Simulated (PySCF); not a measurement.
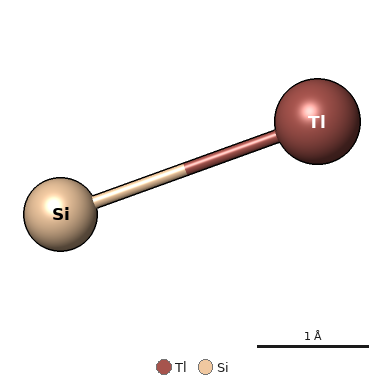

A diatomic species, drawn at its PBE0/jorge-DZP (UKS) bond length. Charge 0, quartet. Singly occupied orbitals: π↑↑ σ↑. Program: PySCF 2.14.0; non-relativistic.

Give the equilibrium distance, the harmonic wavenumber and the dissociation energy to ground-configuration atoms with M06-2X/jorge-DZP (UKS); PBE0/jorge-DZP (UKS); SCS-MP2/jorge-DZP (UHF); r2SCAN/jorge-DZP (UKS).

The species is TlSi.

| level | r_e (Å) | ω_e (cm⁻¹) | D_e (eV) |
| --- | --- | --- | --- |
| M06-2X/jorge-DZP (UKS) | 2.507 | 323 | 3.10 |
| PBE0/jorge-DZP (UKS) | 2.493 | 330 | 3.26 |
| SCS-MP2/jorge-DZP (UHF) | 2.524 | 317 | 2.75 |
| r2SCAN/jorge-DZP (UKS) | 2.489 | 331 | 3.42 |
